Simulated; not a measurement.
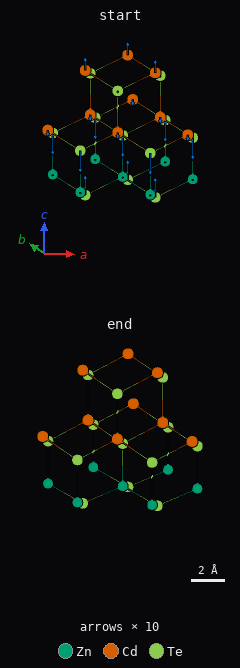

The structure of crystalline ZnCd2Te3 (a generated structure, set up in P3m1) (coarse preliminary run) before (top) and after (bottom) a relaxation, at one scale. The blue arrows give the displacements (the part carried along by the change of the cell is left out), 10 times their true length.

A ball-and-stick model of the atoms within 5.8 Å of the atom that moves most (axes of the cell of the calculation), seen slightly off an axis.

Level of theory: DFT PBE, scalar-relativistic, plane waves, PAW. (plane-wave cutoff 420 eV; k-point mesh 6 × 6 × 2; occupations gaussian; smearing width 0.1 eV; no spin polarisation; cell and atoms relaxed; force threshold 0.04 eV/Å; at most 70 steps)

### What changed between the two?

The atom that moves furthest relative to the cell is a Te atom (0.15 Å along −c). Largest moves by element: Te 0.15 Å, Cd 0.09 Å, Zn 0.01 Å. The volume changes by +22.2 %, with a = b 4.280 → 4.568 Å (+6.7 %), c 10.485 → 11.253 Å (+7.3 %). Among the contacts that change: Cd–Te 2.621 → 2.856 Å, Cd–Te 2.621 → 2.834 Å, Te–Zn 2.621 → 2.754 Å, Te–Zn 2.621 → 2.681 Å. Among the angles between lasting bonds that change: Te–Zn–Te 109.5° → 106.7°, Zn–Te–Cd 109.5° → 106.7°, Te–Zn–Te 109.5° → 112.1°. The space group stays P3m1 (No. 156). After 3 accepted moves (4 points after the start) the energy has fallen by 232 meV per atom. Largest force component: 1.4 eV/Å at the start, 0.024 eV/Å at the end. Pressure: 12.89 GPa at the start and 0.07 GPa at the end. At 1 point the geometry stayed and the basis and grid were re-selected for the new cell (energy shift of 1.5 meV per atom at most each time).

Cost: the PBE cell relaxation behind this (6 atoms in its input) took 2.4 min of wall time on one thread of Intel Xeon at 2.5 GHz (Skylake/Cascade Lake), with a peak memory of 0.52 GiB. Command: `dft run input.yaml --threads 1 --pin off --max-ram 2560MiB --backend cpu --events-out ev --progress --plain --runs-dir out`. The host was shared with other jobs. The program was a development build.
